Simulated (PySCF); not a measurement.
**PBE0/STO-6G run of GaH3 (SMILES [GaH3])**

Aim: the vertical ionisation energy of GaH3 at PBE0/STO-6G, from 2 runs. The job is set up through a Python script.

Program for the calculation: PySCF 2.14.0.

## 1. The molecule

The species is GaH3 (4 atoms), meant as a singlet with charge 0. SMILES: `[GaH3]`. Geometry: relaxed at PBE0-D4/def2-TZVP.

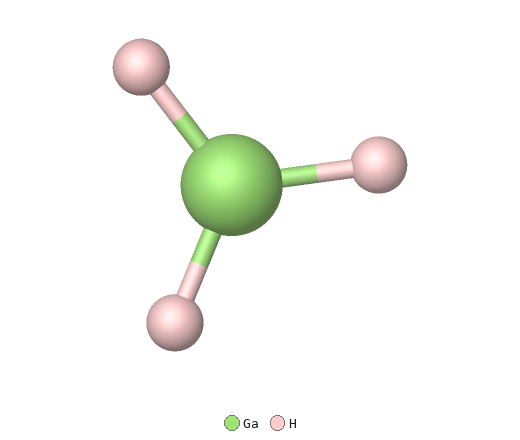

The structure, seen from a chosen angle (gallium green, hydrogen pink).

## 2. A single-point energy at PBE0/STO-6G

input.xyz reads:

```xyz
4

Ga     0.013400    -0.014900    -0.004600
H      1.252400     0.343800     0.887700
H     -0.552100    -1.477800    -0.009700
H     -0.658400     1.088700    -0.893700
```

run.py reads:

```python
from pyscf import gto, dft

mol = gto.M(
    atom='input.xyz',
    max_memory=1860,
    basis='sto-6g',
    verbose=3,
)

mf = dft.RKS(mol, xc='pbe0')
mf.grids.level = 5
mf.conv_tol = 1e-10
mf.kernel()
if not mf.converged:
    mf = mf.newton().run(mf.mo_coeff, mf.mo_occ)

e_final = mf.e_tot
print('E(%s) = %.9f' % ('PBE0', e_final))
```

Run with:

```
$ OMP_NUM_THREADS=1 python run.py
```

The log of the run:

```text
SCF not converged.
SCF energy = -1915.56610889451
converged SCF energy = -1915.56989676367
E(PBE0) = -1915.569896764
```

Wall time 31 s (1 thread of Arm Neoverse V1, shared host); peak memory 0.26 GiB.

## 3. The doublet cation at the same level

job.py reads:

```python
from pyscf import gto, dft

mol = gto.Mole()
mol.atom = '''
Ga     0.025322    -0.028157    -0.008693
H      2.366693     0.649688     1.677510
H     -1.043318    -2.792637    -0.018330
H     -1.244196     2.057345    -1.688848
'''
mol.verbose = 3
mol.unit = 'bohr'
mol.spin = 1
mol.basis = 'sto-6g'
mol.max_memory = 1860
mol.charge = 1
mol.build()

myscf = dft.UKS(mol, xc='pbe0')
myscf.grids.level = 5
myscf.conv_tol = 1e-10
myscf.kernel()
if not myscf.converged:
    myscf = myscf.newton().run(myscf.mo_coeff, myscf.mo_occ)

etot = myscf.e_tot
print('Final energy', etot)
```

Run with:

```
$ OMP_NUM_THREADS=1 python job.py
```

The log of the run:

```text
WARN: HOMO -0.530760577911758 >= LUMO -0.530760577911757

converged SCF energy = -1915.32888435013  <S^2> = 0.75055518  2S+1 = 2.0005551
Final energy -1915.3288843501314
```

Wall time 9.9 s (1 thread of Arm Neoverse V1, shared host); peak memory 0.23 GiB.

## 4. Outcome

Level: PBE0/STO-6G.

| quantity | value |
| --- | --- |
| singlet GaH3: total energy | -1915.56990 Eh |
| singlet GaH3: dipole moment | 0.01 D |
| singlet GaH3: HOMO energy | -3.26 eV |
| singlet GaH3: LUMO energy | -0.37 eV |
| singlet GaH3: HOMO–LUMO gap | 2.88 eV |
| doublet cation: total energy | -1915.32888 Eh |
| doublet cation: HOMO energy (highest over α and β) | -17.10 eV |
| doublet cation: LUMO energy (lowest over α and β) | -12.58 eV |
| doublet cation: ⟨S²⟩ | 0.751 |
| vertical ionisation energy (to the doublet cation) | 6.558 eV |

In words: The vertical ionisation energy comes to 6.56 eV (633 kJ/mol). −ε(HOMO) before ionisation, 3.26 eV, is 3.30 eV below this ionisation energy. In a minimal basis such a difference can be off by several eV, whatever the method.
